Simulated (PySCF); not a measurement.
## C8H4N2: NMR shielding calculation

The run: NMR shielding calculation of C8H4N2. Method and program: GIAO B97-D/pcSseg-1 NMR shielding, non-relativistic, IEF-PCM methanol (PySCF 2.14.0).

The geometry comes from this level: GFN1-xTB. Figures and captions count atoms from 1; the log counts them from 0 in places.

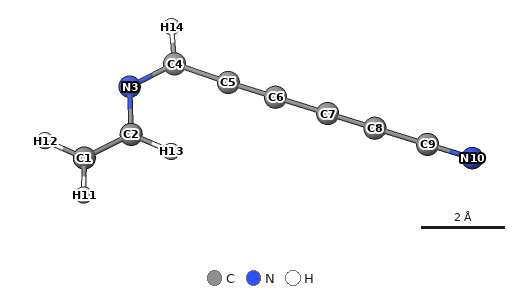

Fig. 1: The input geometry (ball-and-stick view, seen at a tilt; atoms are numbered from 1 in the order of the input).

### The input
```
{"job": {"xc": "B97-D", "basis": "pcSseg-1", "solvent": "methanol", "kind": "nmr", "pop": false}, "charge": 0, "multiplicity": 1}
C     -2.755720    -2.100778    -0.628965
C     -1.906144    -1.097753    -0.415694
N     -2.366264     0.213989    -0.480005
C     -1.554688     1.188631    -0.289349
C     -0.174025     1.091296    -0.009476
C      1.022727     1.048443     0.232109
C      2.345781     1.001257     0.499019
C      3.544248     0.962337     0.740160
C      4.878120     0.922548     1.008438
N      6.012064     0.890664     1.236349
H     -2.440639    -3.133021    -0.588429
H     -3.797391    -1.916687    -0.852531
H     -0.853222    -1.270380    -0.189828
H     -1.955524     2.198980    -0.347288
```

The first line tells a small driver script what to run in PySCF; the rest is the geometry in Å.

Launch command:
```bash
OMP_NUM_THREADS=1 python <driver script> task.json out
```

### The program's output
```
coarse grid: 13296 points
cycle   1  E = -416.1054383736  dE =  1.474e+00  |g| = 5.538e-01  |ddm| = 4.360e+00
cycle   2  E = -415.8783106492  dE =  2.271e-01  |g| = 1.089e+00  |ddm| = 1.765e+00
cycle   3  E = -416.1539246870  dE = -2.756e-01  |g| = 3.347e-01  |ddm| = 1.313e+00
cycle   4  E = -416.1807131133  dE = -2.679e-02  |g| = 9.563e-02  |ddm| = 3.401e-01
cycle   5  E = -416.1827922084  dE = -2.079e-03  |g| = 4.354e-02  |ddm| = 1.226e-01
cycle   6  E = -416.1832463444  dE = -4.541e-04  |g| = 1.491e-02  |ddm| = 4.167e-02
cycle   7  E = -416.1832893143  dE = -4.297e-05  |g| = 5.985e-03  |ddm| = 1.471e-02
cycle   8  E = -416.1832991939  dE = -9.880e-06  |g| = 1.808e-03  |ddm| = 6.449e-03
final grid: 133136 points
cycle   9  E = -416.2371807909  dE = -1.147e-04  |g| = 1.118e-02  |ddm| = 1.559e-01
cycle  10  E = -416.2371236327  dE =  5.716e-05  |g| = 1.829e-02  |ddm| = 2.793e-02
cycle  11  E = -416.2371911266  dE = -6.749e-05  |g| = 8.403e-03  |ddm| = 2.150e-02
cycle  12  E = -416.2372116281  dE = -2.050e-05  |g| = 1.198e-03  |ddm| = 7.734e-03
cycle  13  E = -416.2372119828  dE = -3.547e-07  |g| = 3.707e-04  |ddm| = 1.370e-03
cycle  14  E = -416.2372120107  dE = -2.791e-08  |g| = 1.693e-04  |ddm| = 3.808e-04
cycle  15  E = -416.2372120170  dE = -6.248e-09  |g| = 5.247e-05  |ddm| = 1.680e-04
cycle  16  E = -416.2372120175  dE = -5.729e-10  |g| = 1.903e-05  |ddm| = 5.446e-05
```

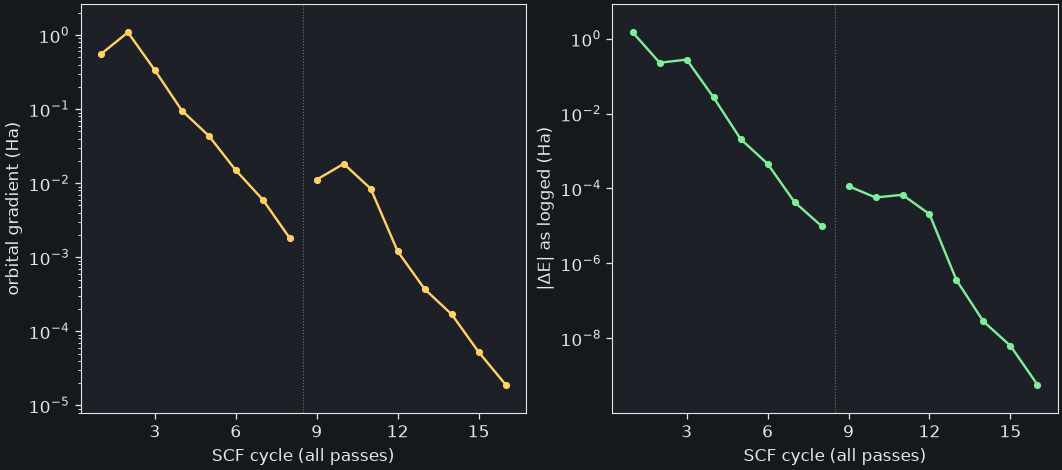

Fig. 2: Convergence of the self-consistent field: orbital gradient and size of the energy change against the SCF cycle. The dotted line marks the change from a coarse to the final integration grid. The first 8 cycles use a coarse grid, the final grid takes over at cycle 9, and the field converges after 16 cycles in all.

```
converged SCF energy = -416.2372120175

GIAO shielding tensors (ppm)
atom      isotropic    diamagn.    paramagn.     s11        s22        s33       span
  0 C       49.869     251.481    -201.612    -45.616     42.109    153.114    198.730
  1 C       31.615     258.948    -227.333    -65.045     38.221    121.667    186.712
  2 N     -149.855     329.862    -479.717   -485.376   -203.904    239.716    725.092
  3 C       45.200     256.761    -211.561    -29.367     50.127    114.839    144.206
  4 C      109.675     258.737    -149.062      8.730     22.313    297.983    289.253
  5 C       95.650     250.413    -154.763     33.101     53.397    200.453    167.352
  6 C      113.851     252.153    -138.302     26.275     27.447    287.830    261.555
  7 C      118.268     246.332    -128.063     58.031     60.260    236.513    178.482
  8 C       74.290     267.032    -192.742    -31.100    -30.759    284.731    315.831
  9 N      -23.229     343.911    -367.140   -186.501   -182.721    299.535    486.036
 10 H       25.565      29.546      -3.981     23.210     25.293     28.192      4.981
 11 H       25.323      28.100      -2.777     22.760     25.316     27.892      5.132
 12 H       23.569      34.639     -11.070     20.124     21.793     28.791      8.667
 13 H       24.054      27.768      -3.714     20.535     23.135     28.492      7.957
```

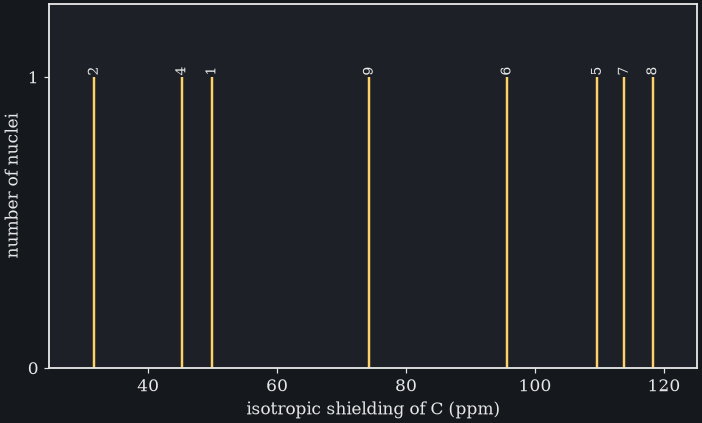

Fig. 3: Isotropic shieldings of the carbon nuclei in this fixed geometry, labelled by atom number; shielding grows to the right, so chemical shift grows to the left. The least shielded is C2 (31.6 ppm), the most shielded C8 (118.3 ppm).

### Summary

- outcome: converged
- total energy: −416.237212 hartree
- HOMO: −6.34 eV
- LUMO: −3.79 eV
- dipole moment: 5.08 D
- isotropic shielding, C: 31.6 to 118.3 ppm
- isotropic shielding, N: −149.9 to −23.2 ppm
- isotropic shielding, H: 23.6 to 25.6 ppm
- hardware: 1 CPU thread, shared host
- wall time: 18 s
- peak memory: 0.77 GiB

Hardware: one thread of Arm Neoverse V1. The machine was shared with other jobs.
